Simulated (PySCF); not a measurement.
## Electronic structure of C₅H₇NO₃Si in real space

The calculation's input:

```
{"job": {"kind": "nmr", "xc": "PBE0", "basis": "pcSseg-1"}, "charge": 0, "multiplicity": 1}
C      4.388006     0.077987     0.162081
C      3.219100     0.349137     0.155947
C      1.821246     0.711613     0.169719
O      1.416663     1.753375     0.619680
O      1.062936    -0.232891    -0.358148
Si    -0.581373    -0.313582    -0.628777
C     -1.150173    -1.926240     0.174434
N     -1.309250     1.081354     0.137897
C     -2.644160     1.243451     0.076820
O     -3.374813     0.456178    -0.470562
H      5.410555    -0.164715     0.163460
H     -0.690633    -0.197683    -2.077660
H     -0.677612    -2.786382    -0.289887
H     -0.919150    -1.954922     1.237765
H     -2.223554    -2.032496     0.062635
H     -0.739716     1.791546     0.579101
H     -3.015070     2.156301     0.574508
```

Launched as:

```sh
OMP_NUM_THREADS=1 python probes_run.py task.json out
```

Geometry: GFN2-xTB.

Theory: PBE0/pcSseg-1, SCF density, gas phase, non-relativistic (PySCF).

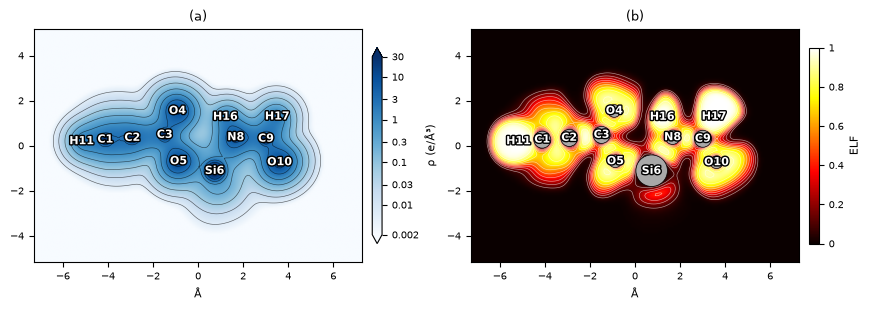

Figure 1. (a) electron density; (b) electron localisation function on the plane of atoms O10, C9 and H17. Grey discs cover the atomic cores in the ELF map.

What does the map show?

The section cuts through C, O, Si, N and H sites.
C–C (1.20 Å): the density is about 2.7 e/Å³ at the midpoint; the ELF peaks at about 0.85 between the atoms: a multiple bond.
C–O (1.20 Å): ρ at the midpoint is about 3.3 e/Å³; the ELF peaks at about 0.85 between the atoms: a multiple bond.
C–N (1.35 Å): the density is about 2.4 e/Å³ at the midpoint; the ELF peaks at about 0.90 between the atoms, as expected for localised, covalent bonding.
Si–O (1.67 Å): ρ at the midpoint is about 1 e/Å³; the ELF peaks at about 0.90 between the atoms: a polar covalent bond.
Si–N (1.75 Å): ρ is about 1.1 e/Å³ halfway; the ELF peaks at about 0.95 between the atoms (a shared but strongly polarised pair).
The ELF also peaks beside O10, O5 and O4, away from the bonds: lone-pair regions.

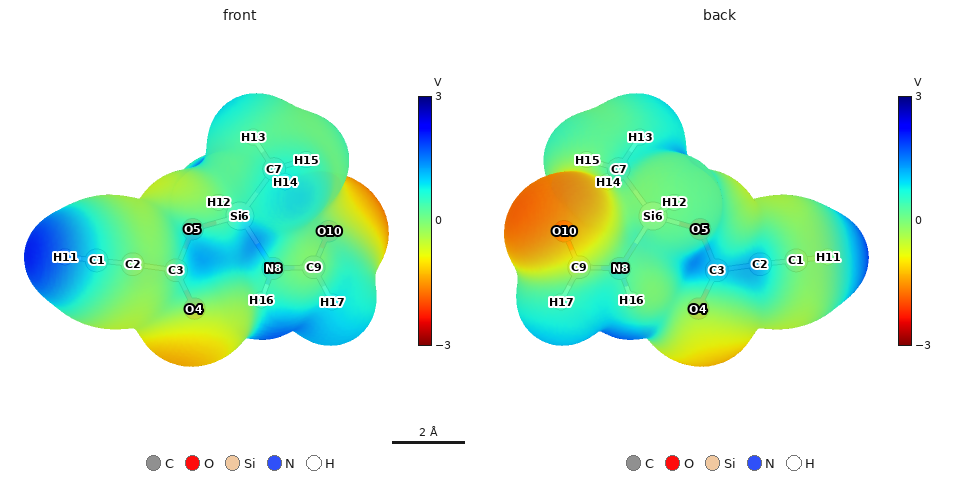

Figure 2. The electrostatic potential painted on the density surface at 0.002 e/bohr³, seen from the front and from behind; the colour scale runs from red (negative) to blue (positive).

Which sites attract a positive test charge, and which a negative one?

A positive charge is drawn to the negative regions and a negative charge to the positive ones. The most negative region (about −1.9 V) lies over O10, the most positive (about +2.0 V) over H11. O10 is a likely acceptor of a hydrogen bond.

The PBE0/pcSseg-1 NMR shielding run behind this (17 atoms in its input) took 94 s on one thread of Arm Neoverse N1, with a peak memory of 0.94 GiB. The host was shared, so the time is rough.
